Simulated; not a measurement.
# Force difference against the spacing of support functions in random alloy of the diamond Si-Ge line, x = 0.375 (64 atoms)

The cell holds 64 atoms: 24 Ge and 40 Si. Its edges and angles: a = 11.156 Å, b = 11.156 Å, c = 11.156 Å, α = 90.0°, β = 90.0°, γ = 90.0°. It derives from Si (diamond Si-Ge) and Ge, repeated 2×2×2. Diamond Si-Ge: 64 atoms, 24 of 64 Si sites given to Ge at random, cell and internal coordinates interpolated linearly between the end members (Vegard's rule); not relaxed, displaced by a Gaussian of 0.02 Å. Lattice constants are starting values near those of PBE.

Calculated with an electronic-structure code: Kohn-Sham DFT, PBE, PAW (set soft_2), localised support functions (medium), with the spacing typed; the reference is Kohn-Sham DFT, PBE, PAW (set soft_2), plane waves, cutoff 750 eV, Γ point, fermi-dirac smearing of 0.025 eV, with an r.m.s. force component of 0.402 eV/Å.

| spacing (Å) | r.m.s. force difference (meV/Å) | time |
| --- | --- | --- |
| 0.183 | 0.089 | 3.1 min |
| 0.206 | 0.097 | 2.1 min |
| 0.263 | ? | ? |
| 0.297 | 0.316 | 93 s |
| 0.343 | 2.464 | 55 s |
| 0.411 | 304.6 | 44 s |

**Question.** Fit a power law of the spacing to the rows given and interpolate to the withheld row.

**Working.**

A power law y = A x^b is a line in u = ln x and v = ln y.

| u = ln x | v = ln y |
| --- | --- |
| -1.69827 | -2.41912 |
| -1.57988 | -2.33304 |
| -1.21402 | -1.15201 |
| -1.07002 | 0.901786 |
| -0.889162 | 5.71889 |

With n = 5: mean u = -1.29027, mean v = 0.143301, Σ(u − ū)² = 0.46555, Σ(u − ū)(v − v̄) = 4.0673. Slope b = 4.0673 / 0.46555 = 8.7367; intercept a = v̄ − b ū = 11.416.

At the withheld row u = -1.336, v = a + b u = -0.2527, and y = exp(v).

Prediction at 0.263: 0.7767 meV/Å. The run gave 0.18 meV/Å, so the fit is high by 0.60 meV/Å (331 % of the value).

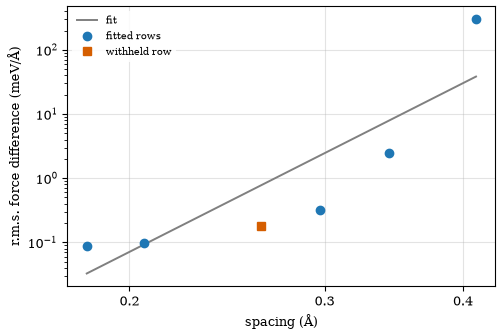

The fit, the rows that it rests on and the withheld row.

The fitted exponent is 8.7. Between neighbouring rows, the withheld one included, the exponents are 0.73, 2.5, 4.6, 14 and 27, so one power law doesn't hold over the range: the values level off at a floor. Among the rows given, the largest relative miss of the fit is at 0.297, by 1.9 meV/Å (611 %).

Limits: The difference holds the reference's own basis error, which sets a floor under it.

Wall times in the study that this comes from, which may hold more runs than are used here (Si5Ge3, 64 atoms, k-mesh 1×1×1), all on 4 threads of Arm Neoverse V1, shared host:

| run | level | cutoff | runs | wall time |
| --- | --- | --- | --- | --- |
| SCF | PBE | 750 eV | 1 | 28 s |
| SCF (altered settings) | PBE, medium-accuracy support functions | 420 eV | 3 | 44 to 93 s each |
| SCF | PBE, medium-accuracy support functions | 420 eV | 3 | 85 s to 3.1 min each |

[Hosts, paths, dates, database ids (printed as entryN), source tags and the programs' standing remarks are cut or masked in the printed files.]
